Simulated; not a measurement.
**Simulated STM of Ni(321)**

Wanted: filled- and empty-state images of Ni(321).

Calculated with an electronic-structure code; plane-wave DFT, PBEsol, built-in PAW, in the first sound run; inputs show where later runs differ.

## (1) The starting structure

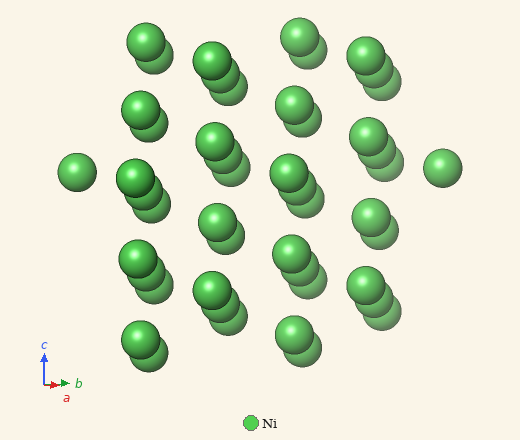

Start, viewed from the side, with the c axis up; nickel green. 1×2×1 cells are drawn. Some periodic images of atoms are drawn too.

The cell holds 20 atoms: 20 Ni. Cell: a = 4.311 Å, b = 5.566 Å, c = 25.937 Å, α = 90.0°, β = 90.0°, γ = 105.0°. Vacuum lies along c.

## (2) Relaxing the slab

The structure is relaxed first, because levels and dipoles at a surface follow the positions of the outer atoms.

The input, input.yaml:

```yaml
crystal:
  lattice:
    - [4.31110195, 0.0, 0.0]
    - [-1.43703398, 5.37688882, 0.0]
    - [0.0, 0.0, 25.9372159296]
  atoms:
    - { symbol: Ni, position: [0.28571429, 0.35714286, 0.3277144325], spin: 0.7 }
    - { symbol: Ni, position: [0.71428571, 0.14285714, 0.3458497554], spin: 0.7 }
    - { symbol: Ni, position: [0.14285714, 0.92857143, 0.3639850783], spin: 0.7 }
    - { symbol: Ni, position: [0.57142857, 0.71428571, 0.3821204012], spin: 0.7 }
    - { symbol: Ni, position: [0.0, 0.5, 0.4002557241], spin: 0.7 }
    - { symbol: Ni, position: [0.42857143, 0.28571429, 0.418391047], spin: 0.7 }
    - { symbol: Ni, position: [0.85714286, 0.07142857, 0.4365263699], spin: 0.7 }
    - { symbol: Ni, position: [0.28571429, 0.85714286, 0.4546616928], spin: 0.7 }
    - { symbol: Ni, position: [0.71428571, 0.64285714, 0.4727970157], spin: 0.7 }
    - { symbol: Ni, position: [0.14285714, 0.42857143, 0.4909323386], spin: 0.7 }
    - { symbol: Ni, position: [0.57142857, 0.21428571, 0.5090676614], spin: 0.7 }
    - { symbol: Ni, position: [0.0, 0.0, 0.5272029843], spin: 0.7 }
    - { symbol: Ni, position: [0.42857143, 0.78571429, 0.5453383072], spin: 0.7 }
    - { symbol: Ni, position: [0.85714286, 0.57142857, 0.5634736301], spin: 0.7 }
    - { symbol: Ni, position: [0.28571429, 0.35714286, 0.581608953], spin: 0.7 }
    - { symbol: Ni, position: [0.71428571, 0.14285714, 0.5997442759], spin: 0.7 }
    - { symbol: Ni, position: [0.14285714, 0.92857143, 0.6178795988], spin: 0.7 }
    - { symbol: Ni, position: [0.57142857, 0.71428571, 0.6360149217], spin: 0.7 }
    - { symbol: Ni, position: [0.0, 0.5, 0.6541502446], spin: 0.7 }
    - { symbol: Ni, position: [0.42857143, 0.28571429, 0.6722855675], spin: 0.7 }
magnetization:
  spin_polarized: true
kpoints:
  mp_grid: { grid: [7, 5, 1] }
hamiltonian:
  xc: pbesol
scf:
  occupations: { method: fermi_dirac, width: 0.1 }
  convergence: { dr2_threshold: 1.0e-08 }
efield:
  axis: 3
  dipole_correction: true
  ramp_position: 0.97
  ramp_width: 0.06
relax:
  f_tol: 0.015
  max_steps: 90
  constraints: [{ sites: [0, 1, 2, 3, 4, 5] }]
output:
  write_potential: true
  write_density: true
  volumetric_format: npy
```

Run with:

```console
dft run input.yaml --threads 4 --pin off --max-ram 12288MiB --backend cpu --events-out ev --progress --plain --runs-dir out
```

Numbers of over 12 decimals in the logs are rounded to 6 here.

Log:

```text
Engine: dft, aarch64-unknown-linux-gnu
Pseudopotentials: kind: paw
Pseudopotential: Ni, paw, valence charge 18, recommended cutoff 420 eV (normal), Ni.paw
Functional definition: PBEsol
  exchange = pbesol_x
  correlation = pbesol_c
Crystal: 20 atoms, lattice volume = 601.233 Å³
Basis set: ecut = 420 eV, 11749 PW (Γ), exchange–correlation on 60×80×360 points (8 copies of the dense FFT grid, shifted against one another)
Bands: 225, of which v1, the nominal top of the filled ones, is band 180 counted from 1 (179 counted from 0)
Symmetry: 1 space group operations
k-points: 18 of 35 (time reversal used)
Non-local potential: Ni, projectors of the file, l = 0: 3, l = 1: 2, l = 2: 3, l = 3: 1
PAW form: soft (Blöchl's): semilocal exchange-correlation on the pseudo side does not see the compensation charge
PAW frozen core: Ni, regenerated for the run's functional, and the local potential with it (the file was generated under x = pbe(κ = 0.804, μ = 0.219515), c = pbe(β = 0.066725))
PAW one-centre angular grid: Ni, 590 points (default); XC on 64 Gauss nodes
Initial density: superposition of atomic densities (neutral atoms: chi_scale 0, normalization atom)
Starting moments: Σ|m| = 14 μB on 20 of 20 sites
Initial wavefunctions: pseudopotential atomic-orbital guess
Functional: x = pbesol(κ = 0.804, μ = 0.123457), c = pbesol(β = 0.046)
SCF iter   1: F=—  HF=-116075.114073 eV  |F-HF|=—  |Δ(HF+E_count)|=         —  Δρ=3.46e-2 (↑1.44e-2 ↓3.46e-2)  dr2=2.27e1  dr2_m=1.35e0  M=15.013 μB ∫|m|=15.665 μB  β_m=1.00  ethr=3.10e-3  p=0.000 e·Å  D=7.02e-14 V/Å  ΔV_dip=-0.00 eV  dr2_dipole=1.18e-8  V_vac-E_F(+/−)=7.25/7.25 eV  ⟨swp⟩=8.1  Hψ=37338  notcnv=0  defer=781
Mixer restart at iter 1: flushing history
efield: sawtooth ramp at fractional position 0.9700 (set: `efield.ramp_position`, or a place that a band, a saddle search or an elastic batch's reference lends), width 0.0600; the density the first Hamiltonian is built on has a dipole p = 0.000 e·Å; the dipole correction subtracts the counter field D = 7.02e-14 V/Å, which shifts the + side's vacuum level by -0.00 eV against the − side's; the planar-averaged density in the ramp window peaks in size at 2.3e-6 e/Å³
preconditioner: auto → LDOS  [metal: Δε(μ)=0.004 eV  Ē_g=7.164 eV  σ=0.100 eV  W_gap=0.01  n_scr=168 (ndim 8)  ℏωp=21.4 eV  f_vac=0.575  D(μ)=40.94/eV (n_scr^D=434)]
spin=Collinear: LDOS preconditioning applied to the charge; magnetization (m = ρ↑ − ρ↓) channel mixes plain (no charge-response kernel on spin).
SCF iter   2: F=—  HF=-116074.726448 eV  |F-HF|=—  |Δ(HF+E_count)|=   3.88e-1  Δρ=1.66e-2 (↑1.66e-2 ↓1.45e-2)  dr2=4.93e0  dr2_m=1.76e-2  M=14.651 μB ∫|m|=15.931 μB  β_m=0.30  ethr=3.10e-3  p=0.000 e·Å  D=4.52e-5 V/Å  ΔV_dip=-0.00 eV  dr2_dipole=1.65e-6  V_vac-E_F(+/−)=6.14/6.14 eV  ⟨swp⟩=2.6  Hψ=13655  notcnv=0  defer=783
density mixer auto → msr1: a metal under ldos (density of states about μ 3.90 of a free-electron gas's, 168 screened modes)
SCF iter   3: F=—  HF=-116081.174346 eV  |F-HF|=—  |Δ(HF+E_count)|=    6.45e0  Δρ=6.84e-3 (↑6.84e-3 ↓5.16e-3)  dr2=1.08e0  dr2_m=2.81e-2  M=14.665 μB ∫|m|=16.006 μB  β_m=0.44  ethr=1.37e-3  p=0.000 e·Å  D=2.02e-5 V/Å  ΔV_dip=-0.00 eV  dr2_dipole=2.44e-6  V_vac-E_F(+/−)=5.69/5.70 eV  ⟨swp⟩=2.9  Hψ=13712  notcnv=0  defer=814
SCF iter   4: F=—  HF=-116088.774001 eV  |F-HF|=—  |Δ(HF+E_count)|=    7.60e0  Δρ=6.94e-3 (↑5.99e-3 ↓6.94e-3)  dr2=6.31e-1  dr2_m=7.73e-3  M=14.317 μB ∫|m|=15.967 μB  β_m=0.72  ethr=3.00e-4  p=-0.000 e·Å  D=-2.59e-5 V/Å  ΔV_dip=0.00 eV  dr2_dipole=1.42e-7  V_vac-E_F(+/−)=5.03/5.03 eV  ⟨swp⟩=2.1  Hψ=12446  notcnv=0  defer=814
SCF iter   5: F=—  HF=-116091.382764 eV  |F-HF|=—  |Δ(HF+E_count)|=    2.61e0  Δρ=4.23e-3 (↑2.36e-3 ↓4.23e-3)  dr2=1.93e-1  dr2_m=9.17e-3  M=13.861 μB ∫|m|=15.650 μB  β_m=0.70  ethr=1.75e-4  p=0.000 e·Å  D=4.06e-5 V/Å  ΔV_dip=-0.00 eV  dr2_dipole=3.56e-6  V_vac-E_F(+/−)=4.74/4.74 eV  ⟨swp⟩=2.3  Hψ=15155  notcnv=0  defer=825
SCF iter   6: F=—  HF=-116091.422808 eV  |F-HF|=—  |Δ(HF+E_count)|=         —  Δρ=3.74e-3 (↑1.27e-3 ↓3.74e-3)  dr2=6.26e-2  dr2_m=2.77e-2  M=13.489 μB ∫|m|=15.248 μB  β_m=0.70  ethr=5.36e-5  p=-0.000 e·Å  D=-3.39e-5 V/Å  ΔV_dip=0.00 eV  dr2_dipole=3.10e-6  V_vac-E_F(+/−)=4.72/4.72 eV  ⟨swp⟩=2.0  Hψ=12886  notcnv=0  defer=843
SCF iter   7: F=—  HF=-116091.411688 eV  |F-HF|=—  |Δ(HF+E_count)|=   1.11e-2  Δρ=2.55e-3 (↑1.04e-3 ↓2.55e-3)  dr2=4.36e-2  dr2_m=3.93e-3  M=13.488 μB ∫|m|=15.223 μB  β_m=0.76  ethr=1.74e-5  p=0.000 e·Å  D=2.60e-5 V/Å  ΔV_dip=-0.00 eV  dr2_dipole=2.55e-6  V_vac-E_F(+/−)=4.67/4.68 eV  ⟨swp⟩=2.0  Hψ=11728  notcnv=0  defer=838
SCF iter   8: F=—  HF=-116091.418295 eV  |F-HF|=—  |Δ(HF+E_count)|=   6.61e-3  Δρ=1.40e-3 (↑1.11e-3 ↓1.40e-3)  dr2=2.21e-2  dr2_m=2.75e-4  M=13.479 μB ∫|m|=15.210 μB  β_m=0.57  ethr=1.21e-5  p=-0.000 e·Å  D=-6.78e-5 V/Å  ΔV_dip=0.00 eV  dr2_dipole=2.56e-5  V_vac-E_F(+/−)=4.64/4.63 eV  ⟨swp⟩=2.2  Hψ=13438  notcnv=0  defer=843
SCF iter   9: F=—  HF=-116091.411093 eV  |F-HF|=—  |Δ(HF+E_count)|=   7.20e-3  Δρ=2.40e-4 (↑1.66e-4 ↓2.40e-4)  dr2=6.72e-4  dr2_m=5.92e-5  M=13.474 μB ∫|m|=15.199 μB  β_m=0.63  ethr=6.13e-6  p=0.000 e·Å  D=1.04e-5 V/Å  ΔV_dip=-0.00 eV  dr2_dipole=1.61e-6  V_vac-E_F(+/−)=4.64/4.64 eV  ⟨swp⟩=2.1  Hψ=13037  notcnv=0  defer=844
SCF iter  10: F=—  HF=-116091.411531 eV  |F-HF|=—  |Δ(HF+E_count)|=   4.38e-4  Δρ=7.37e-5 (↑7.37e-5 ↓6.78e-5)  dr2=6.63e-5  dr2_m=1.22e-5  M=13.465 μB ∫|m|=15.194 μB  β_m=0.67  ethr=1.87e-7  p=-0.000 e·Å  D=-1.15e-5 V/Å  ΔV_dip=0.00 eV  dr2_dipole=3.65e-7  V_vac-E_F(+/−)=4.63/4.63 eV  ⟨swp⟩=2.9  Hψ=14956  notcnv=0  defer=844
SCF iter  11: F=—  HF=-116091.411548 eV  |F-HF|=—  |Δ(HF+E_count)|=   1.68e-5  Δρ=6.22e-5 (↑5.78e-5 ↓6.22e-5)  dr2=5.41e-5  dr2_m=3.10e-6  M=13.465 μB ∫|m|=15.194 μB  β_m=0.58  ethr=1.84e-8  p=0.000 e·Å  D=1.64e-5 V/Å  ΔV_dip=-0.00 eV  dr2_dipole=2.68e-6  V_vac-E_F(+/−)=4.63/4.63 eV  ⟨swp⟩=2.1  Hψ=14672  notcnv=0  defer=844
SCF iter  12: F=—  HF=-116091.411540 eV  |F-HF|=—  |Δ(HF+E_count)|=   7.79e-6  Δρ=3.66e-5 (↑2.90e-5 ↓3.66e-5)  dr2=1.22e-5  dr2_m=2.00e-6  M=13.465 μB ∫|m|=15.195 μB  β_m=0.52  ethr=1.50e-8  p=-0.000 e·Å  D=-8.04e-6 V/Å  ΔV_dip=0.00 eV  dr2_dipole=7.23e-7  V_vac-E_F(+/−)=4.62/4.62 eV  ⟨swp⟩=2.0  Hψ=13438  notcnv=0  defer=846
[...]
SCF iter   9: F=—  HF=-116091.751512 eV  |F-HF|=—  |Δ(HF+E_count)|=   1.02e-8  Δρ=1.22e-6 (↑1.22e-6 ↓1.22e-6)  dr2=3.29e-8  dr2_m=4.23e-9  M=13.306 μB ∫|m|=14.960 μB  β_m=0.51  ethr=4.41e-11  p=-0.014 e·Å  D=-4.16e-3 V/Å  ΔV_dip=0.11 eV  dr2_dipole=9.95e-9  V_vac-E_F(+/−)=4.73/4.62 eV  ⟨swp⟩=2.1  Hψ=14166  notcnv=0  defer=873
SCF iter  10: F=—  HF=-116091.751512 eV  |F-HF|=—  |Δ(HF+E_count)|=   1.60e-8  Δρ=6.94e-7 (↑6.94e-7 ↓6.16e-7)  dr2=3.82e-9  dr2_m=1.76e-9  M=13.306 μB ∫|m|=14.960 μB  β_m=0.56  ethr=9.14e-12  p=-0.014 e·Å  D=-4.16e-3 V/Å  ΔV_dip=0.11 eV  dr2_dipole=1.88e-10  V_vac-E_F(+/−)=4.73/4.62 eV  ⟨swp⟩=2.4  Hψ=12922  notcnv=0  defer=873
SCF iter  11: F=—  HF=-116091.751512 eV  |F-HF|=—  |Δ(HF+E_count)|=   1.80e-8  Δρ=1.42e-6 (↑3.22e-7 ↓1.42e-6)  dr2=3.35e-8  dr2_m=1.93e-9  M=13.306 μB ∫|m|=14.960 μB  β_m=0.48  ethr=1.06e-12  p=-0.014 e·Å  D=-4.16e-3 V/Å  ΔV_dip=0.11 eV  dr2_dipole=9.75e-9  V_vac-E_F(+/−)=4.73/4.62 eV  ⟨swp⟩=2.8  Hψ=15489  notcnv=0  defer=873
SCF iter  12: F=-116091.751512 eV  HF=-116091.751512 eV  |F-HF|=4.95e-9  |Δ(HF+E_count)|=  5.38e-10  Δρ=6.50e-7 (↑1.33e-7 ↓6.50e-7)  dr2=5.34e-9  dr2_m=4.36e-10  M=13.306 μB ∫|m|=14.960 μB  ethr=1.06e-12  p=-0.014 e·Å  D=-4.16e-3 V/Å  ΔV_dip=0.11 eV  dr2_dipole=5.23e-10  V_vac-E_F(+/−)=4.73/4.62 eV  ⟨swp⟩=6.1  Hψ=48968  notcnv=0
SCF 5 converged in 12 iterations: F = -116091.751512 eV  dr2 = 5.34e-9
relax step   5: F+E_penalty+E_count = -116091.75151200 eV  Δ(F+E_penalty+E_count) = -9.403e-4 eV  max|allowed force component| = 5.836e-3 eV/Å  Δτ_max = 0.0095 Å  (12 SCF iters, accepted)
NSCF: frozen V_eff on 18 k-points
the band table was solved once a step of the walk had ended and its energy, with any forces and stress, was formed, with the checks that follow a solve (37056 applications of the Hamiltonian). They found nothing against the state; the energy, forces and stress were not computed again (output.eigenvalues in the input reference)
WARN: The output density's exchange-correlation potential varies sharply where the density is thin. Do not read a vacuum level from v_tot or v_xc, or from such a field of the output density. On a cell that repeats whose density bears no net charge and no dipole along the vacuum's axis use v_es (v_loc + v_h of the components); under efield.dipole_correction with no amplitude use v_es + v_field, which holds any externa [...]
SCF converged after 12 iterations
Magnetization: 13.3058 μB (186.6529 up, 173.3471 down)
Absolute magnetization: 14.9741 μB (∫|ρ↑−ρ↓|, with the PAW one-centre terms)
Spin contamination: 0.1549 ħ² per cell (⟨S²⟩ above its minimum at these occupations)
Per-site moments (μB) at R_I (Å): [(0.809589, 1.026719), (0.764721, 1.002054), (0.722217, 1.003321), (0.696692, 1.003561), (0.668688, 0.998280), (0.678262, 0.992055), (0.689635, 1.002054), (0.681355, 1.002693), (0.661436, 0.994738), (0.642019, 0.990832), (0.651977, 0.992055), (0.664183, 1.006444), (0.678681, 0.994734), (0.686676, 0.975811), (0.670605, 0.950547), (0.666265, 0.971070), (0.691243, 1.002576), (0.717989, 0.977941), (0.752317, 0.975811), (0.792328, 0.950547)]
Free energy (F): -116091.751512 eV
Harris-Foulkes:  -116091.751512 eV  (|F-HF|=4.95e-9)
Internal energy: -116090.599835 eV  (E = F + TS)
E sigma→0 (E₀):  -116091.175674 eV
Entropy (-TS):   -1.151677 eV (-57.584 meV/atom)
Fermi energy:    3.565952 eV
Dipole field:    D = -0.004145 V/Å  (p = -0.013773 e·Å, saw-weighted, corrected)
Work function:   Φ+ = 4.7279 eV   Φ− = 4.6204 eV
Levels:          The Fermi level and band energies are counted from a zero that moves with the ramp; work functions are not
--- Per-component energies (eV) ---
  E_band       = -10878.591838
  E_kinetic    = 5643.390769
  E_local      = -988392.965489  (includes V_loc(G=0)·N_el)
  E_nonlocal   = 12754.237218
  E_hartree    = 485890.466318
  E_xc         = -1676.144780
  E_vxc        = -2168.571449  (∫ρ·V_xc dr)
  E_paw        = -31913.742263  (= ΣΔE_a)
  E_vpaw       = -10495.452004  (= ΣTr[D̂ρ^β])
  E_aug_tail   = 0.010494  (compensation charges beyond the density's cutoff)
  E_efield     = 0.000029  (sawtooth field / dipole correction)
  E_vefield    = -0.151610  (∫n·V_field dr)
  E_ewald      = 401600.202092
  E_core_change = 3.945777  (= ΣΔE_core)
  E_smearing   = -1.151677  (= −TS)
  E_closure    = -0.000000  (closes the sum)
  Σ components = -116091.751512   (vs F -116091.751512, Δ=0.00e0)
--- Forces (eV/Å), atoms counted from 1 ---
  atom   1  Ni     0.01221034    -0.29254206     1.24186477
  atom   2  Ni    -0.02322240     0.08849874     0.52612689
  atom   3  Ni     0.04027788     0.18595288    -0.00124357
  atom   4  Ni    -0.04592174    -0.09788267    -0.34493001
  atom   5  Ni    -0.00753278     0.04452937    -0.69025202
  atom   6  Ni     0.02216996     0.06888614    -0.73258269
  atom   7  Ni     0.00046630     0.00009248    -0.00036912
  atom   8  Ni     0.00069627    -0.00031567     0.00150195
  atom   9  Ni     0.00112823    -0.00070000     0.00038756
  atom  10  Ni    -0.00013651    -0.00048364     0.00165048
  atom  11  Ni    -0.00094571     0.00154388     0.00058271
  atom  12  Ni    -0.00068359    -0.00136273     0.00113862
  atom  13  Ni     0.00054598     0.00252316    -0.00115553
  atom  14  Ni    -0.00241059    -0.00053772    -0.00246197
  atom  15  Ni     0.00235448     0.00204203    -0.00260562
  atom  16  Ni    -0.00549492    -0.00132002    -0.00434769
  atom  17  Ni     0.00083327     0.00063954     0.00159839
  atom  18  Ni     0.00166867     0.00150022     0.00022712
  atom  19  Ni     0.00081063    -0.00144077    -0.00097971
  atom  20  Ni     0.00318782     0.00037179     0.00583644
  max |Σ_I F_I| component: 1.30e-5 eV/Å
--- Band table (eV; the first three rows and the last of 36) ---
  k-point 0 ↑: bands = [... 176 lower, 2.8686, 2.8987, 2.9201, 2.9332, 2.9579, 2.9991, 3.0387, 3.0870, ... 41 higher]
  k-point 1 ↑: bands = [... 176 lower, 2.8883, 2.9007, 2.9159, 2.9351, 2.9567, 2.9734, 2.9955, 3.0295, ... 41 higher]
  k-point 2 ↑: bands = [... 176 lower, 2.8777, 2.9059, 2.9332, 2.9378, 2.9631, 2.9879, 3.0100, 3.0532, ... 41 higher]
  k-point 17 ↓: bands = [... 176 lower, 3.7053, 3.7186, 3.7500, 3.7611, 3.7868, 3.8042, 3.8241, 3.8635, ... 41 higher]
--- Relaxed structure (5 steps of the walk, 5 accepted, 0 SCFs on fresh bases) ---
  F+E_penalty+E_count = -116091.75151200 eV   max|allowed force component| = 5.836e-3 eV/Å
  atoms:
    - { symbol: Ni, position: [0.28571429, 0.357143, 0.327714] }
    - { symbol: Ni, position: [0.71428571, 0.142857, 0.345850] }
    - { symbol: Ni, position: [0.142857, 0.928571, 0.363985] }
    - { symbol: Ni, position: [0.571429, 0.714286, 0.382120] }
    - { symbol: Ni, position: [-2.7755575615628914e-17, 0.500000, 0.400256] }
    - { symbol: Ni, position: [0.42857143, 0.28571429, 0.418391] }
    - { symbol: Ni, position: [0.858318, 0.070021, 0.433947] }
    - { symbol: Ni, position: [0.287759, 0.856365, 0.452257] }
    - { symbol: Ni, position: [0.716781, 0.643806, 0.470422] }
    - { symbol: Ni, position: [0.145914, 0.430482, 0.488053] }
    - { symbol: Ni, position: [0.578283, 0.215926, 0.505349] }
    - { symbol: Ni, position: [0.00547684, 0.00400157, 0.522665] }
    - { symbol: Ni, position: [0.433857, 0.792249, 0.540753] }
    - { symbol: Ni, position: [0.863303, 0.577823, 0.558015] }
    - { symbol: Ni, position: [0.293544, 0.360557, 0.574995] }
    - { symbol: Ni, position: [0.729835, 0.144181, 0.595096] }
    - { symbol: Ni, position: [0.156583, 0.936713, 0.612150] }
    - { symbol: Ni, position: [0.584445, 0.723016, 0.627959] }
    - { symbol: Ni, position: [0.015413, 0.510474, 0.643347] }
    - { symbol: Ni, position: [0.449076, 0.307114, 0.658304] }
```

The job ended after 35 min (4 threads of Arm Neoverse V1, shared host; peak memory 4.7 GiB; 2.2 h of CPU time).

Relaxation path:

| step | energy less that of the first step (eV) | largest force component (eV/Å) |
| --- | --- | --- |
| 1 | 0.0000 | 1.2761 |
| 2 | -0.2270 | 0.7680 |
| 3 | -0.3346 | 0.1768 |
| 4 | -0.3390 | 0.0855 |
| 5 | -0.3400 | 0.0058 |

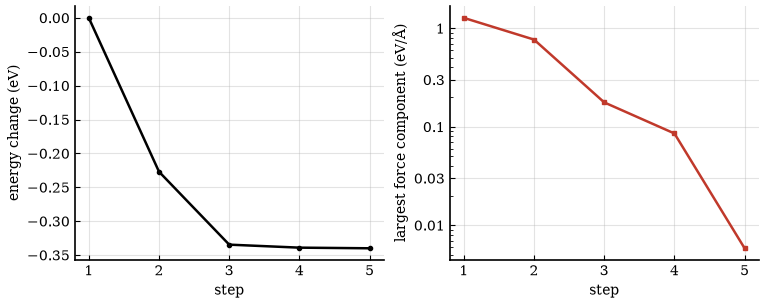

Energy and largest force along the relaxation.

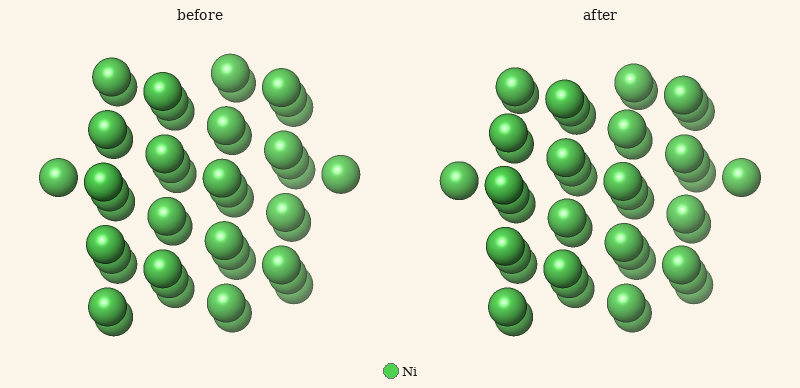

The structure before and after the relaxation, drawn at the same scale.

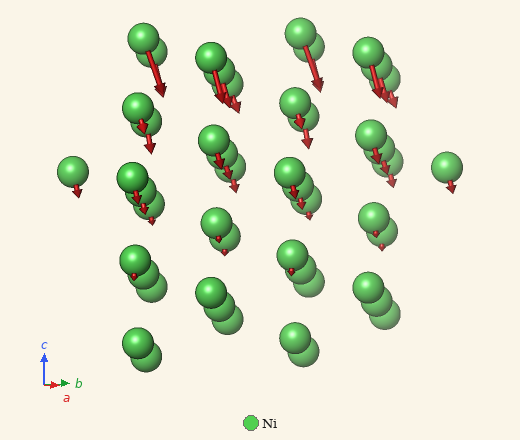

Displacements in the relaxation, exaggerated; the longest in the cell stands for 0.38 Å. 1×2×1 cells are drawn. Some periodic images of atoms are drawn too.

The atoms that moved most (Å):

| atom | dx | dy | dz | length |
| --- | --- | --- | --- | --- |
| Ni20 | 0.058 | 0.115 | -0.363 | 0.385 |
| Ni19 | 0.051 | 0.056 | -0.280 | 0.290 |
| Ni18 | 0.044 | 0.047 | -0.209 | 0.219 |
| Ni15 | 0.029 | 0.018 | -0.172 | 0.175 |
| Ni17 | 0.047 | 0.044 | -0.149 | 0.162 |
| Ni14 | 0.017 | 0.034 | -0.142 | 0.147 |
| Ni16 | 0.065 | 0.007 | -0.121 | 0.137 |
| Ni13 | 0.013 | 0.035 | -0.119 | 0.125 |

The relaxed structure:

```cif
data_structure
_symmetry_space_group_name_H-M 'P 1'
_symmetry_Int_Tables_number 1
_cell_length_a 4.3111
_cell_length_b 5.5656
_cell_length_c 25.9372
_cell_angle_alpha 90.000
_cell_angle_beta 90.000
_cell_angle_gamma 104.963
_cell_volume 601.23
loop_
_atom_site_label
_atom_site_type_symbol
_atom_site_fract_x
_atom_site_fract_y
_atom_site_fract_z
_atom_site_occupancy
Ni1 Ni 0.28571 0.35714 0.32771 1
Ni2 Ni 0.71429 0.14286 0.34585 1
Ni3 Ni 0.14286 0.92857 0.36399 1
Ni4 Ni 0.57143 0.71429 0.38212 1
Ni5 Ni 0.00000 0.50000 0.40026 1
Ni6 Ni 0.42857 0.28571 0.41839 1
Ni7 Ni 0.85832 0.07002 0.43395 1
Ni8 Ni 0.28776 0.85637 0.45226 1
Ni9 Ni 0.71678 0.64381 0.47042 1
Ni10 Ni 0.14591 0.43048 0.48805 1
Ni11 Ni 0.57828 0.21593 0.50535 1
Ni12 Ni 0.00548 0.00400 0.52267 1
Ni13 Ni 0.43386 0.79225 0.54075 1
Ni14 Ni 0.86330 0.57782 0.55801 1
Ni15 Ni 0.29354 0.36056 0.57500 1
Ni16 Ni 0.72983 0.14418 0.59510 1
Ni17 Ni 0.15658 0.93671 0.61215 1
Ni18 Ni 0.58445 0.72302 0.62796 1
Ni19 Ni 0.01541 0.51047 0.64335 1
Ni20 Ni 0.44908 0.30711 0.65830 1
```

Numbers from this step:

| Quantity | Value |
| --- | --- |
| energy at zero smearing | -116091.1757 eV |
| total moment | 13.31 μB |
| work function, upper face | 4.728 eV |
| work function, lower face | 4.620 eV |
| dipole along the normal | -0.01377 e·Å |
| step between the vacuum levels | 0.1075 eV |

(Part 1 of 3 ends here.)

[Logs are printed without paths, hosts, clocks, repeated set-up lines and the standing remarks that a program may print on its own settings, such as how far it seeks lower states.]

[Hosts, paths, dates, database ids (printed as entryN), source tags and the programs' standing remarks are cut or masked in the printed files.]
